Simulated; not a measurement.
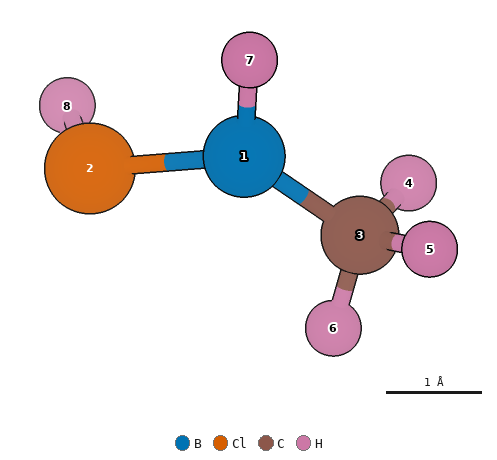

Fig. 1: The structure as given in the input (ball-and-stick view, seen at a tilt; atoms are numbered from 1 in the order of the input).

# Molecular dynamics, with input and output: CH5BCl (part 1 of 5)

CH5BCl, multiplicity 2, computed with UHF/def2-SVP.

It belongs to a series of runs on one base structure; here: dynamics from the highest image of the converged band. Figures and captions count atoms from 1; the log counts them from 0 in places.

## Input
```yaml
crystal:
  periodic: [false, false, false]
  atoms:
    - { symbol: B, position_ang: [-0.04265, 0.248311, 0.061672] }
    - { symbol: Cl, position_ang: [-0.048181, 0.534288, 1.927895] }
    - { symbol: C, position_ang: [1.363799, 0.031371, -0.617784] }
    - { symbol: H, position_ang: [1.682929, -1.014603, -0.531369] }
    - { symbol: H, position_ang: [1.287068, 0.245775, -1.687103] }
    - { symbol: H, position_ang: [2.154721, 0.656986, -0.199592] }
    - { symbol: H, position_ang: [-1.091115, -0.179967, -0.317778] }
    - { symbol: H, position_ang: [0.16803, -0.522263, 2.90326] }
magnetization:
  spin_polarized: true
  initial_magnetization: 1
basis:
  gaussian: { orbitals: def2-SVP }
hamiltonian:
  xc: hf
md:
  timestep: 0.5
  n_steps: 200
  ensemble: nve
  temperature: 300.0
  initial_velocities: maxwell_boltzmann
  seed: 5312
```

Command:
```bash
dft run input.yaml --threads 1 --pin off --max-ram 2048MiB --backend cpu --events-out ev --progress --plain --runs-dir out
```

## Output
```
Engine: dft, aarch64-unknown-linux-gnu
Functional definition: HF
  exchange = exact_x
  correlation = 0
778 factors; integrals over basis functions are off by at most 3.2e-4 eV
mean field evaluation 1: about -14274.3073 eV, gradient 1.8e1 eV
mean field evaluation 2: about -14274.4154 eV, gradient 1.8e1 eV
mean field evaluation 4: about -14276.6590 eV, gradient 2.2e0 eV
mean field evaluation 8: about -14276.7422 eV, gradient 2.4e-1 eV
mean field evaluation 16: about -14276.7467 eV, gradient 2.2e-5 eV
mean field evaluation 32: about -14275.5376 eV, gradient 6.3e0 eV
mean field -14276.74671473 eV, -524.6607646399 hartree, gradient 2.2e-5 eV, S^2 0.786896; 0 other end points of the search recorded, 0 dependent functions left out
the calculation of the forces begins
reference -14276.74671473 eV, -524.6607646399 hartree; 17, 16 occupied and 54, 55 virtual orbitals, 778 factors
md step     0: t =     0.00 fs  T =   300.0 K  F+E_penalty+E_count = -14276.74671473 eV  E_kin = 0.232668 eV  conserved = -14276.51404673 eV  (93 SCF iters)
these checks for a lower state are left out or cut short: starts, cluster_reference, orbital_swaps, neighbouring_geometries, increment
778 factors; integrals over basis functions are off by at most 3.2e-4 eV
mean field -14276.74024063 eV, -524.6605267210 hartree, gradient 2.5e-5 eV, S^2 0.787032; 0 other end points of the search recorded, 0 dependent functions left out
the calculation of the forces begins
reference -14276.74024063 eV, -524.6605267210 hartree; 17, 16 occupied and 54, 55 virtual orbitals, 778 factors
md step     1: t =     0.50 fs  T =   291.7 K  F+E_penalty+E_count = -14276.74024063 eV  E_kin = 0.226247 eV  conserved = -14276.51399335 eV  (36 SCF iters)
[... from here on the SCF iterations and repeated set-up lines of each step are left out, up to the last step ...]
md step     2: t =     1.00 fs  T =   269.3 K  F+E_penalty+E_count = -14276.72255330 eV  E_kin = 0.208892 eV  conserved = -14276.51366092 eV  (38 SCF iters)
md step     3: t =     1.50 fs  T =   239.8 K  F+E_penalty+E_count = -14276.69913266 eV  E_kin = 0.185983 eV  conserved = -14276.51315012 eV  (39 SCF iters)
md step     4: t =     2.00 fs  T =   213.2 K  F+E_penalty+E_count = -14276.67803883 eV  E_kin = 0.165344 eV  conserved = -14276.51269507 eV  (41 SCF iters)
md step     5: t =     2.50 fs  T =   198.3 K  F+E_penalty+E_count = -14276.66632219 eV  E_kin = 0.153784 eV  conserved = -14276.51253845 eV  (41 SCF iters)
md step     6: t =     3.00 fs  T =   198.1 K  F+E_penalty+E_count = -14276.66640443 eV  E_kin = 0.153646 eV  conserved = -14276.51275796 eV  (57 SCF iters)
md step     7: t =     3.50 fs  T =   208.5 K  F+E_penalty+E_count = -14276.67492982 eV  E_kin = 0.161724 eV  conserved = -14276.51320608 eV  (45 SCF iters)
md step     8: t =     4.00 fs  T =   220.9 K  F+E_penalty+E_count = -14276.68494066 eV  E_kin = 0.171315 eV  conserved = -14276.51362600 eV  (46 SCF iters)
md step     9: t =     4.50 fs  T =   226.8 K  F+E_penalty+E_count = -14276.68973339 eV  E_kin = 0.175911 eV  conserved = -14276.51382287 eV  (47 SCF iters)
md step    10: t =     5.00 fs  T =   222.0 K  F+E_penalty+E_count = -14276.68590216 eV  E_kin = 0.172159 eV  conserved = -14276.51374348 eV  (59 SCF iters)
md step    11: t =     5.50 fs  T =   207.4 K  F+E_penalty+E_count = -14276.67430901 eV  E_kin = 0.160866 eV  conserved = -14276.51344344 eV  (49 SCF iters)
md step    12: t =     6.00 fs  T =   188.7 K  F+E_penalty+E_count = -14276.65936265 eV  E_kin = 0.146351 eV  conserved = -14276.51301209 eV  (46 SCF iters)
md step    13: t =     6.50 fs  T =   174.3 K  F+E_penalty+E_count = -14276.64768801 eV  E_kin = 0.135168 eV  conserved = -14276.51251990 eV  (46 SCF iters)
md step    14: t =     7.00 fs  T =   174.1 K  F+E_penalty+E_count = -14276.64701222 eV  E_kin = 0.134997 eV  conserved = -14276.51201516 eV  (57 SCF iters)
md step    15: t =     7.50 fs  T =   198.3 K  F+E_penalty+E_count = -14276.66539088 eV  E_kin = 0.153821 eV  conserved = -14276.51157026 eV  (45 SCF iters)
md step    16: t =     8.00 fs  T =   256.4 K  F+E_penalty+E_count = -14276.71019356 eV  E_kin = 0.198876 eV  conserved = -14276.51131782 eV  (45 SCF iters)
md step    17: t =     8.50 fs  T =   354.5 K  F+E_penalty+E_count = -14276.78631123 eV  E_kin = 0.274923 eV  conserved = -14276.51138866 eV  (44 SCF iters)
md step    18: t =     9.00 fs  T =   493.0 K  F+E_penalty+E_count = -14276.89420568 eV  E_kin = 0.382389 eV  conserved = -14276.51181698 eV  (43 SCF iters)
md step    19: t =     9.50 fs  T =   666.1 K  F+E_penalty+E_count = -14277.02911694 eV  E_kin = 0.516600 eV  conserved = -14276.51251724 eV  (40 SCF iters)
md step    20: t =    10.00 fs  T =   862.2 K  F+E_penalty+E_count = -14277.18204205 eV  E_kin = 0.668724 eV  conserved = -14276.51331785 eV  (41 SCF iters)
md step    21: t =    10.50 fs  T =  1067.8 K  F+E_penalty+E_count = -14277.34215941 eV  E_kin = 0.828145 eV  conserved = -14276.51401427 eV  (39 SCF iters)
md step    22: t =    11.00 fs  T =  1270.6 K  F+E_penalty+E_count = -14277.49987714 eV  E_kin = 0.985443 eV  conserved = -14276.51443456 eV  (38 SCF iters)
md step    23: t =    11.50 fs  T =  1463.3 K  F+E_penalty+E_count = -14277.64941542 eV  E_kin = 1.134899 eV  conserved = -14276.51451617 eV  (36 SCF iters)
md step    24: t =    12.00 fs  T =  1644.4 K  F+E_penalty+E_count = -14277.78971220 eV  E_kin = 1.275352 eV  conserved = -14276.51435994 eV  (38 SCF iters)
md step    25: t =    12.50 fs  T =  1816.3 K  F+E_penalty+E_count = -14277.92287904 eV  E_kin = 1.408682 eV  conserved = -14276.51419707 eV  (36 SCF iters)
md step    26: t =    13.00 fs  T =  1981.2 K  F+E_penalty+E_count = -14278.05078688 eV  E_kin = 1.536544 eV  conserved = -14276.51424326 eV  (36 SCF iters)
md step    27: t =    13.50 fs  T =  2137.1 K  F+E_penalty+E_count = -14278.17195134 eV  E_kin = 1.657412 eV  conserved = -14276.51453922 eV  (36 SCF iters)
md step    28: t =    14.00 fs  T =  2277.2 K  F+E_penalty+E_count = -14278.28100429 eV  E_kin = 1.766075 eV  conserved = -14276.51492923 eV  (36 SCF iters)
md step    29: t =    14.50 fs  T =  2392.9 K  F+E_penalty+E_count = -14278.37106204 eV  E_kin = 1.855868 eV  conserved = -14276.51519410 eV  (36 SCF iters)
md step    30: t =    15.00 fs  T =  2478.1 K  F+E_penalty+E_count = -14278.43708841 eV  E_kin = 1.921888 eV  conserved = -14276.51520039 eV  (36 SCF iters)
md step    31: t =    15.50 fs  T =  2531.2 K  F+E_penalty+E_count = -14278.47804645 eV  E_kin = 1.963098 eV  conserved = -14276.51494853 eV  (36 SCF iters)
md step    32: t =    16.00 fs  T =  2556.2 K  F+E_penalty+E_count = -14278.49705160 eV  E_kin = 1.982503 eV  conserved = -14276.51454879 eV  (36 SCF iters)
md step    33: t =    16.50 fs  T =  2560.6 K  F+E_penalty+E_count = -14278.49996629 eV  E_kin = 1.985889 eV  conserved = -14276.51407733 eV  (36 SCF iters)
md step    34: t =    17.00 fs  T =  2553.1 K  F+E_penalty+E_count = -14278.49371668 eV  E_kin = 1.980064 eV  conserved = -14276.51365244 eV  (36 SCF iters)
md step    35: t =    17.50 fs  T =  2541.7 K  F+E_penalty+E_count = -14278.48461934 eV  E_kin = 1.971278 eV  conserved = -14276.51334184 eV  (35 SCF iters)
md step    36: t =    18.00 fs  T =  2532.5 K  F+E_penalty+E_count = -14278.47726942 eV  E_kin = 1.964087 eV  conserved = -14276.51318278 eV  (31 SCF iters)
md step    37: t =    18.50 fs  T =  2528.1 K  F+E_penalty+E_count = -14278.47391098 eV  E_kin = 1.960726 eV  conserved = -14276.51318537 eV  (30 SCF iters)
md step    38: t =    19.00 fs  T =  2528.4 K  F+E_penalty+E_count = -14278.47426894 eV  E_kin = 1.960935 eV  conserved = -14276.51333356 eV  (30 SCF iters)
md step    39: t =    19.50 fs  T =  2530.1 K  F+E_penalty+E_count = -14278.47583215 eV  E_kin = 1.962251 eV  conserved = -14276.51358133 eV  (30 SCF iters)
md step    40: t =    20.00 fs  T =  2528.2 K  F+E_penalty+E_count = -14278.47463391 eV  E_kin = 1.960786 eV  conserved = -14276.51384759 eV  (30 SCF iters)
md step    41: t =    20.50 fs  T =  2517.6 K  F+E_penalty+E_count = -14278.46657975 eV  E_kin = 1.952561 eV  conserved = -14276.51401925 eV  (34 SCF iters)
md step    42: t =    21.00 fs  T =  2495.3 K  F+E_penalty+E_count = -14278.44922656 eV  E_kin = 1.935248 eV  conserved = -14276.51397874 eV  (30 SCF iters)
md step    43: t =    21.50 fs  T =  2462.6 K  F+E_penalty+E_count = -14278.42353986 eV  E_kin = 1.909874 eV  conserved = -14276.51366578 eV  (30 SCF iters)
md step    44: t =    22.00 fs  T =  2426.0 K  F+E_penalty+E_count = -14278.39467348 eV  E_kin = 1.881521 eV  conserved = -14276.51315236 eV  (31 SCF iters)
md step    45: t =    22.50 fs  T =  2395.8 K  F+E_penalty+E_count = -14278.37071970 eV  E_kin = 1.858062 eV  conserved = -14276.51265742 eV  (29 SCF iters)
md step    46: t =    23.00 fs  T =  2381.4 K  F+E_penalty+E_count = -14278.35932248 eV  E_kin = 1.846883 eV  conserved = -14276.51243936 eV  (44 SCF iters)
md step    47: t =    23.50 fs  T =  2386.9 K  F+E_penalty+E_count = -14278.36380928 eV  E_kin = 1.851194 eV  conserved = -14276.51261537 eV  (29 SCF iters)
md step    48: t =    24.00 fs  T =  2409.1 K  F+E_penalty+E_count = -14278.38145697 eV  E_kin = 1.868386 eV  conserved = -14276.51307126 eV  (29 SCF iters)
md step    49: t =    24.50 fs  T =  2439.0 K  F+E_penalty+E_count = -14278.40515545 eV  E_kin = 1.891615 eV  conserved = -14276.51354076 eV  (29 SCF iters)
md step    50: t =    25.00 fs  T =  2467.1 K  F+E_penalty+E_count = -14278.42721686 eV  E_kin = 1.913372 eV  conserved = -14276.51384473 eV  (30 SCF iters)
md step    51: t =    25.50 fs  T =  2486.8 K  F+E_penalty+E_count = -14278.44253990 eV  E_kin = 1.928642 eV  conserved = -14276.51389783 eV  (29 SCF iters)
md step    52: t =    26.00 fs  T =  2496.4 K  F+E_penalty+E_count = -14278.44989472 eV  E_kin = 1.936143 eV  conserved = -14276.51375164 eV  (28 SCF iters)
md step    53: t =    26.50 fs  T =  2498.5 K  F+E_penalty+E_count = -14278.45125509 eV  E_kin = 1.937748 eV  conserved = -14276.51350676 eV  (29 SCF iters)
md step    54: t =    27.00 fs  T =  2497.6 K  F+E_penalty+E_count = -14278.45029641 eV  E_kin = 1.937039 eV  conserved = -14276.51325704 eV  (29 SCF iters)
md step    55: t =    27.50 fs  T =  2498.6 K  F+E_penalty+E_count = -14278.45090801 eV  E_kin = 1.937840 eV  conserved = -14276.51306810 eV  (29 SCF iters)
md step    56: t =    28.00 fs  T =  2505.4 K  F+E_penalty+E_count = -14278.45610106 eV  E_kin = 1.943123 eV  conserved = -14276.51297811 eV  (29 SCF iters)
md step    57: t =    28.50 fs  T =  2519.9 K  F+E_penalty+E_count = -14278.46734455 eV  E_kin = 1.954339 eV  conserved = -14276.51300520 eV  (29 SCF iters)
md step    58: t =    29.00 fs  T =  2541.5 K  F+E_penalty+E_count = -14278.48424649 eV  E_kin = 1.971096 eV  conserved = -14276.51315097 eV  (28 SCF iters)
md step    59: t =    29.50 fs  T =  2567.4 K  F+E_penalty+E_count = -14278.50453630 eV  E_kin = 1.991139 eV  conserved = -14276.51339698 eV  (30 SCF iters)
md step    60: t =    30.00 fs  T =  2592.6 K  F+E_penalty+E_count = -14278.52439676 eV  E_kin = 2.010701 eV  conserved = -14276.51369624 eV  (29 SCF iters)
md step    61: t =    30.50 fs  T =  2611.4 K  F+E_penalty+E_count = -14278.53925812 eV  E_kin = 2.025291 eV  conserved = -14276.51396719 eV  (29 SCF iters)
md step    62: t =    31.00 fs  T =  2618.8 K  F+E_penalty+E_count = -14278.54511650 eV  E_kin = 2.031014 eV  conserved = -14276.51410213 eV  (34 SCF iters)
md step    63: t =    31.50 fs  T =  2612.5 K  F+E_penalty+E_count = -14278.54019054 eV  E_kin = 2.026183 eV  conserved = -14276.51400748 eV  (34 SCF iters)
md step    64: t =    32.00 fs  T =  2595.0 K  F+E_penalty+E_count = -14278.52627227 eV  E_kin = 2.012600 eV  conserved = -14276.51367249 eV  (29 SCF iters)
md step    65: t =    32.50 fs  T =  2573.0 K  F+E_penalty+E_count = -14278.50875526 eV  E_kin = 1.995532 eV  conserved = -14276.51322360 eV  (29 SCF iters)
md step    66: t =    33.00 fs  T =  2555.2 K  F+E_penalty+E_count = -14278.49461777 eV  E_kin = 1.981728 eV  conserved = -14276.51289010 eV  (29 SCF iters)
md step    67: t =    33.50 fs  T =  2548.0 K  F+E_penalty+E_count = -14278.48895524 eV  E_kin = 1.976092 eV  conserved = -14276.51286302 eV  (29 SCF iters)
md step    68: t =    34.00 fs  T =  2551.7 K  F+E_penalty+E_count = -14278.49215458 eV  E_kin = 1.979005 eV  conserved = -14276.51314955 eV  (28 SCF iters)
md step    69: t =    34.50 fs  T =  2561.0 K  F+E_penalty+E_count = -14278.49978569 eV  E_kin = 1.986217 eV  conserved = -14276.51356851 eV  (29 SCF iters)
md step    70: t =    35.00 fs  T =  2567.7 K  F+E_penalty+E_count = -14278.50528159 eV  E_kin = 1.991392 eV  conserved = -14276.51388980 eV  (34 SCF iters)
md step    71: t =    35.50 fs  T =  2565.2 K  F+E_penalty+E_count = -14278.50341652 eV  E_kin = 1.989437 eV  conserved = -14276.51397903 eV  (35 SCF iters)
md step    72: t =    36.00 fs  T =  2551.2 K  F+E_penalty+E_count = -14278.49244945 eV  E_kin = 1.978612 eV  conserved = -14276.51383772 eV  (34 SCF iters)
md step    73: t =    36.50 fs  T =  2528.1 K  F+E_penalty+E_count = -14278.47424267 eV  E_kin = 1.960689 eV  conserved = -14276.51355416 eV  (34 SCF iters)
md step    74: t =    37.00 fs  T =  2501.1 K  F+E_penalty+E_count = -14278.45299685 eV  E_kin = 1.939761 eV  conserved = -14276.51323623 eV  (34 SCF iters)
md step    75: t =    37.50 fs  T =  2476.4 K  F+E_penalty+E_count = -14278.43359430 eV  E_kin = 1.920624 eV  conserved = -14276.51297001 eV  (30 SCF iters)
md step    76: t =    38.00 fs  T =  2459.4 K  F+E_penalty+E_count = -14278.42021242 eV  E_kin = 1.907404 eV  conserved = -14276.51280807 eV  (41 SCF iters)
md step    77: t =    38.50 fs  T =  2453.3 K  F+E_penalty+E_count = -14278.41543525 eV  E_kin = 1.902661 eV  conserved = -14276.51277376 eV  (28 SCF iters)
md step    78: t =    39.00 fs  T =  2458.8 K  F+E_penalty+E_count = -14278.41983462 eV  E_kin = 1.906966 eV  conserved = -14276.51286860 eV  (29 SCF iters)
md step    79: t =    39.50 fs  T =  2474.1 K  F+E_penalty+E_count = -14278.43192644 eV  E_kin = 1.918851 eV  conserved = -14276.51307568 eV  (29 SCF iters)
md step    80: t =    40.00 fs  T =  2495.1 K  F+E_penalty+E_count = -14278.44845368 eV  E_kin = 1.935096 eV  conserved = -14276.51335720 eV  (28 SCF iters)
md step    81: t =    40.50 fs  T =  2516.1 K  F+E_penalty+E_count = -14278.46502678 eV  E_kin = 1.951378 eV  conserved = -14276.51364837 eV  (29 SCF iters)
md step    82: t =    41.00 fs  T =  2531.5 K  F+E_penalty+E_count = -14278.47718534 eV  E_kin = 1.963327 eV  conserved = -14276.51385797 eV  (36 SCF iters)
md step    83: t =    41.50 fs  T =  2537.4 K  F+E_penalty+E_count = -14278.48183278 eV  E_kin = 1.967943 eV  conserved = -14276.51388988 eV  (36 SCF iters)
md step    84: t =    42.00 fs  T =  2533.6 K  F+E_penalty+E_count = -14278.47867753 eV  E_kin = 1.964984 eV  conserved = -14276.51369343 eV  (35 SCF iters)
md step    85: t =    42.50 fs  T =  2524.1 K  F+E_penalty+E_count = -14278.47090701 eV  E_kin = 1.957583 eV  conserved = -14276.51332418 eV  (29 SCF iters)
md step    86: t =    43.00 fs  T =  2516.0 K  F+E_penalty+E_count = -14278.46423717 eV  E_kin = 1.951280 eV  conserved = -14276.51295755 eV  (29 SCF iters)
md step    87: t =    43.50 fs  T =  2516.1 K  F+E_penalty+E_count = -14278.46422853 eV  E_kin = 1.951425 eV  conserved = -14276.51280344 eV  (30 SCF iters)
md step    88: t =    44.00 fs  T =  2527.5 K  F+E_penalty+E_count = -14278.47317305 eV  E_kin = 1.960213 eV  conserved = -14276.51296047 eV  (30 SCF iters)
md step    89: t =    44.50 fs  T =  2546.9 K  F+E_penalty+E_count = -14278.48865037 eV  E_kin = 1.975311 eV  conserved = -14276.51333941 eV  (30 SCF iters)
md step    90: t =    45.00 fs  T =  2567.3 K  F+E_penalty+E_count = -14278.50483800 eV  E_kin = 1.991104 eV  conserved = -14276.51373373 eV  (35 SCF iters)
md step    91: t =    45.50 fs  T =  2580.9 K  F+E_penalty+E_count = -14278.51557757 eV  E_kin = 2.001613 eV  conserved = -14276.51396409 eV  (36 SCF iters)
md step    92: t =    46.00 fs  T =  2582.8 K  F+E_penalty+E_count = -14278.51711855 eV  E_kin = 2.003152 eV  conserved = -14276.51396661 eV  (35 SCF iters)
md step    93: t =    46.50 fs  T =  2572.9 K  F+E_penalty+E_count = -14278.50919444 eV  E_kin = 1.995411 eV  conserved = -14276.51378315 eV  (36 SCF iters)
md step    94: t =    47.00 fs  T =  2554.3 K  F+E_penalty+E_count = -14278.49448436 eV  E_kin = 1.980981 eV  conserved = -14276.51350334 eV  (31 SCF iters)
md step    95: t =    47.50 fs  T =  2532.4 K  F+E_penalty+E_count = -14278.47727431 eV  E_kin = 1.964059 eV  conserved = -14276.51321546 eV  (29 SCF iters)
md step    96: t =    48.00 fs  T =  2513.1 K  F+E_penalty+E_count = -14278.46206731 eV  E_kin = 1.949082 eV  conserved = -14276.51298557 eV  (30 SCF iters)
md step    97: t =    48.50 fs  T =  2501.0 K  F+E_penalty+E_count = -14278.45250179 eV  E_kin = 1.939646 eV  conserved = -14276.51285578 eV  (32 SCF iters)
md step    98: t =    49.00 fs  T =  2498.6 K  F+E_penalty+E_count = -14278.45064249 eV  E_kin = 1.937794 eV  conserved = -14276.51284827 eV  (30 SCF iters)
md step    99: t =    49.50 fs  T =  2506.1 K  F+E_penalty+E_count = -14278.45660665 eV  E_kin = 1.943640 eV  conserved = -14276.51296673 eV  (30 SCF iters)
md step   100: t =    50.00 fs  T =  2521.2 K  F+E_penalty+E_count = -14278.46851169 eV  E_kin = 1.955318 eV  conserved = -14276.51319336 eV  (29 SCF iters)
md step   101: t =    50.50 fs  T =  2539.2 K  F+E_penalty+E_count = -14278.48278794 eV  E_kin = 1.969305 eV  conserved = -14276.51348277 eV  (29 SCF iters)
md step   102: t =    51.00 fs  T =  2554.5 K  F+E_penalty+E_count = -14278.49493239 eV  E_kin = 1.981173 eV  conserved = -14276.51375938 eV  (29 SCF iters)
md step   103: t =    51.50 fs  T =  2561.8 K  F+E_penalty+E_count = -14278.50072198 eV  E_kin = 1.986796 eV  conserved = -14276.51392635 eV  (43 SCF iters)
md step   104: t =    52.00 fs  T =  2557.9 K  F+E_penalty+E_count = -14278.49770925 eV  E_kin = 1.983811 eV  conserved = -14276.51389838 eV  (35 SCF iters)
md step   105: t =    52.50 fs  T =  2543.7 K  F+E_penalty+E_count = -14278.48647525 eV  E_kin = 1.972819 eV  conserved = -14276.51365660 eV  (29 SCF iters)
md step   106: t =    53.00 fs  T =  2524.0 K  F+E_penalty+E_count = -14278.47082540 eV  E_kin = 1.957531 eV  conserved = -14276.51329407 eV  (29 SCF iters)
md step   107: t =    53.50 fs  T =  2505.7 K  F+E_penalty+E_count = -14278.45631874 eV  E_kin = 1.943324 eV  conserved = -14276.51299437 eV  (29 SCF iters)
md step   108: t =    54.00 fs  T =  2494.4 K  F+E_penalty+E_count = -14278.44751419 eV  E_kin = 1.934591 eV  conserved = -14276.51292328 eV  (28 SCF iters)
md step   109: t =    54.50 fs  T =  2491.6 K  F+E_penalty+E_count = -14278.44553140 eV  E_kin = 1.932423 eV  conserved = -14276.51310807 eV  (29 SCF iters)
md step   110: t =    55.00 fs  T =  2494.0 K  F+E_penalty+E_count = -14278.44764807 eV  E_kin = 1.934230 eV  conserved = -14276.51341854 eV  (28 SCF iters)
md step   111: t =    55.50 fs  T =  2495.6 K  F+E_penalty+E_count = -14278.44919333 eV  E_kin = 1.935522 eV  conserved = -14276.51367097 eV  (29 SCF iters)
md step   112: t =    56.00 fs  T =  2491.8 K  F+E_penalty+E_count = -14278.44627206 eV  E_kin = 1.932522 eV  conserved = -14276.51374978 eV  (29 SCF iters)
```

Timing: the run behind this (8 atoms in its input) took 2.9 min of wall time on one thread of Arm Neoverse V1, with a peak memory of 0.13 GiB. The host was shared with other jobs. The program was a development build.
